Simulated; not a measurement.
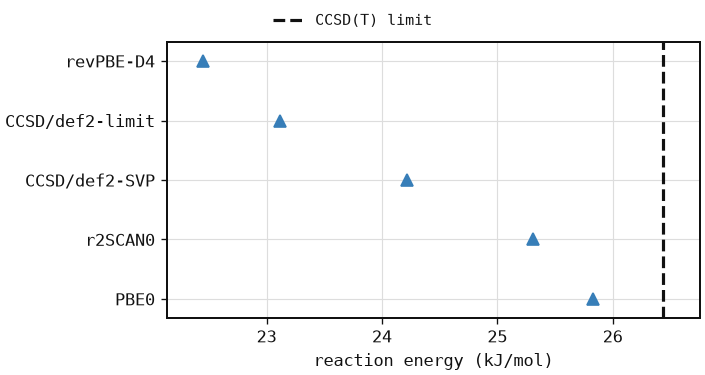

Electronic reaction energy of Si₂SbH₇ ([SiH3][SbH][SiH3]) + HF (F) → SiSbH₄F ([F][SbH][SiH3]) + SiH₄ ([SiH4]) (SMILES in brackets) at several levels (functionals in def2-TZVPP unless a basis is named), isolated molecules at PBE0-D4 triple-zeta geometries, minima by their frequencies, no zero-point or thermal terms. The line is frozen-core CCSD(T) at the basis limit (MP2 extrapolated from triple and quadruple zeta, plus CCSD(T) less MP2 in a smaller set). No dispersion term is added to r2SCAN0 and PBE0. The distance of CCSD/def2-SVP to the limit includes basis error. Core potentials past Kr.

**What do zero-point energy and temperature add?**

Zero-point change −3.8 kJ/mol; at 298.15 K and 1 bar the CCSD(T) limit plus thermal terms gives an enthalpy of reaction of 19.8 and a free energy of 22.6 kJ/mol (harmonic PBE0-D4 modes, ideal gas).

**What range do the values span, the line included?**

From 22.5 kJ/mol (revPBE-D4) to 26.4 kJ/mol (CCSD(T) limit).

Caveats: outer-core shells are correlated without core-valence functions, which makes the correlated values less sure; spin-orbit coupling is left out, and with Sb it can shift these values.
